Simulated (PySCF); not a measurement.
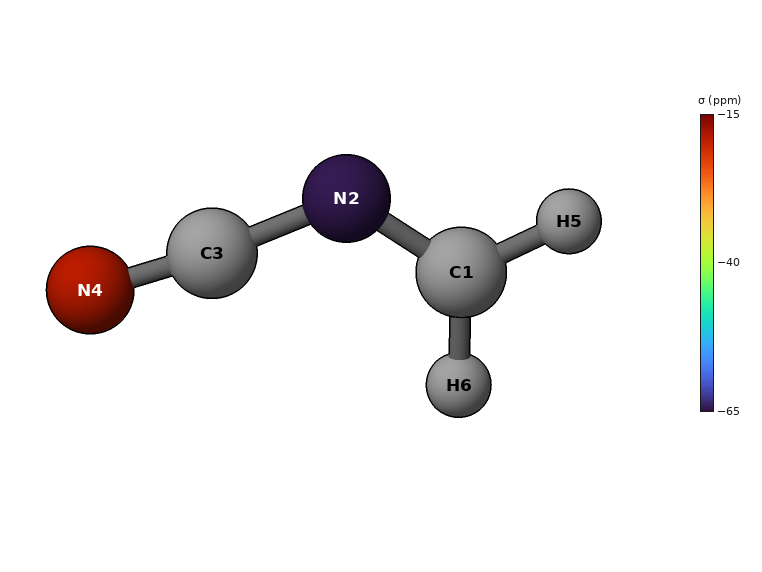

Atoms are coloured by their isotropic NMR shieldings (N only, the others grey). The computed structure is the end point of a PBE0-D3(BJ)/def2-SVP optimisation. No frequency run is at hand to confirm it as a minimum. Method: GIAO PBE0/pcSseg-1 NMR shielding, non-relativistic, IEF-PCM dichloromethane (PySCF 2.14.0).

Give the isotropic NMR shieldings of the N atoms atom by atom.

```tsv
atom	σ (ppm)
N2	−64.3
N4	−18.8
```

The PBE0/pcSseg-1 NMR shielding run behind this (6 atoms in its input) took 6.7 s (wall time) on one thread (processor not recorded).
